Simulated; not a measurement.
Frequency calculation, with input and output: CH3AlFS (charge +1)

The run: frequency calculation of CH3AlFS, charge +1. Method and program: RKS PBE0-D4/STO-3G.

It belongs to a series of runs on one base structure; here: vibrations at the highest image of the band. Figures and captions count atoms from 1; the log counts them from 0 in places.

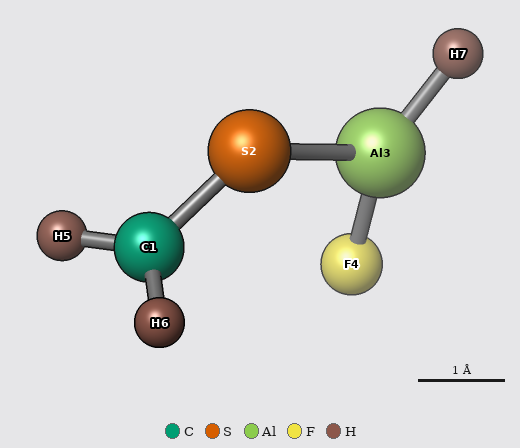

Fig. 1: The input geometry (ball-and-stick view, seen at a tilt; atoms are numbered from 1 in the order of the input). Sticks mark near contacts. Bond lengths as drawn: Al–F 1.61 Å, Al–H 1.48 Å, Al–S 2.25 Å, C–H 1.11 Å and C–S 1.64 Å.

### Results in brief

```tsv
quantity	value
outcome	converged
total energy	−20968.1176 eV
mean-field energy	−20968.0164 eV
largest force (length of the vector)	0.003 eV/Å
hardware	1 thread of Intel Xeon @ 2.50GHz (Skylake/Cascade Lake), 189 GiB of memory available, shared host
wall time	78 s
peak memory	0.1 GiB
```

### Input file
```yaml
crystal:
  periodic: [false, false, false]
  atoms:
    - { symbol: C, position_ang: [-0.656857, 1.091238, 1.027381] }
    - { symbol: S, position_ang: [0.68981, 0.268985, 0.576816] }
    - { symbol: Al, position_ang: [0.7672, -1.204159, -1.117662] }
    - { symbol: F, position_ang: [-0.7244, -1.235439, -1.721073] }
    - { symbol: H, position_ang: [-0.881748, 2.11266, 0.651632] }
    - { symbol: H, position_ang: [-1.33074, 0.729365, 1.833586] }
    - { symbol: H, position_ang: [2.136725, -1.762649, -1.250701] }
total_charge: 1
basis:
  gaussian: { orbitals: STO-3G }
hamiltonian:
  xc: pbe0
  dispersion: d4
phonons: {}
```

Run as:
```bash
dft run input.yaml --threads 1 --pin off --max-ram 2048MiB --backend cpu --events-out ev --progress --plain --runs-dir out
```

### The program's output
```
Engine: dft, x86_64-unknown-linux-gnu
Functional definition: PBE0
  parameter a = 0.25
  parameter kappa = 0.804
  parameter beta = 0.06672455060314922
  exchange = (1 - a)*pbe_x(kappa = kappa, mu = beta*pi^2/3) + a*exact_x
  correlation = pbe_c(beta = beta)
410 factors; integrals over basis functions are off by at most 1.3e-5 eV
mean field evaluation 1: about -20964.2640 eV, gradient 2.8e1 eV
mean field evaluation 2: about -20892.0616 eV, gradient 1.6e2 eV
mean field evaluation 4: about -20967.9392 eV, gradient 5.6e0 eV
mean field evaluation 8: about -20968.0164 eV, gradient 1.1e-1 eV
mean field -20968.01642663 eV, -770.5603910465 hartree, gradient 1.2e-5 eV, S^2 0.000000; 0 other end points of the search recorded, 0 dependent functions left out
the calculation of the forces begins
reference -20968.01644258 eV, -770.5603916329 hartree; 23, 23 occupied and 8, 8 virtual orbitals, 410 factors
these checks for a lower state are left out or cut short: stability, starts, cluster_reference, orbital_swaps, neighbouring_geometries, increment
410 factors; integrals over basis functions are off by at most 1.3e-5 eV
mean field evaluation 16: about -20968.0490 eV, gradient 1.3e-1 eV
mean field -20968.01626022 eV, -770.5603849311 hartree, gradient 2.1e-6 eV, S^2 0.000000; 0 other end points of the search recorded, 0 dependent functions left out
[... from here on the field's lines of each further geometry are left out, up to the last ...]
the calculation of the forces begins
reference -20968.01643485 eV, -770.5603913486 hartree; 23, 23 occupied and 8, 8 virtual orbitals, 410 factors
these checks for a lower state are left out or cut short: stability, starts, cluster_reference, orbital_swaps, neighbouring_geometries, increment
410 factors; integrals over basis functions are off by at most 1.3e-5 eV
mean field -20968.01642647 eV, -770.5603910407 hartree, gradient 1.5e-6 eV, S^2 0.000000; 0 other end points of the search recorded, 0 dependent functions left out
the calculation of the forces begins
reference -20968.01644242 eV, -770.5603916270 hartree; 23, 23 occupied and 8, 8 virtual orbitals, 410 factors
WARN: phonons: modes at or below zero, which the zero-point energy, F, S and C_V leave out: 1, the lowest at -628.98 cm⁻¹. A minimum has none, and a first-order saddle one
Total energy: -20968.11761121 eV, -770.5641095113 hartree
Atom 0 at    -0.656857     1.091238     1.027381 Å, force     0.002167    -0.001857    -0.001108 eV/Å
Atom 1 at     0.689810     0.268985     0.576816 Å, force    -0.000784     0.000522    -0.000237 eV/Å
Atom 2 at     0.767200    -1.204159    -1.117662 Å, force    -0.000692     0.001343     0.001419 eV/Å
Atom 3 at    -0.724400    -1.235439    -1.721073 Å, force     0.000160    -0.000118    -0.000118 eV/Å
Atom 4 at    -0.881748     2.112660     0.651632 Å, force    -0.000067    -0.000327     0.000082 eV/Å
Atom 5 at    -1.330740     0.729365     1.833586 Å, force    -0.000567     0.000377     0.000038 eV/Å
Atom 6 at     2.136725    -1.762649    -1.250701 Å, force    -0.000216     0.000060    -0.000075 eV/Å
Dipole moment:     0.020175     0.075616     0.096150 e Å
Vibrations: -628.98 100.09 111.29 192.68 423.88 460.35 619.71 998.94 1057.76 1058.55 1139.41 1602.33 2563.35 3329.90 3486.17 cm⁻¹, zero-point energy 1.062818 eV
```

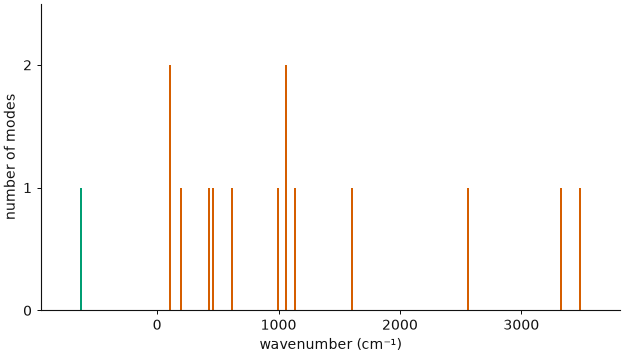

Fig. 2: Harmonic vibrational wavenumbers from the force constants; neighbouring modes closer than 19 cm⁻¹ are counted in one stick, and imaginary ones are drawn at negative wavenumbers. 15 modes from 629i to 3486 cm⁻¹, 1 imaginary beyond 8i (629i cm⁻¹): a first-order saddle point, if the geometry is stationary.
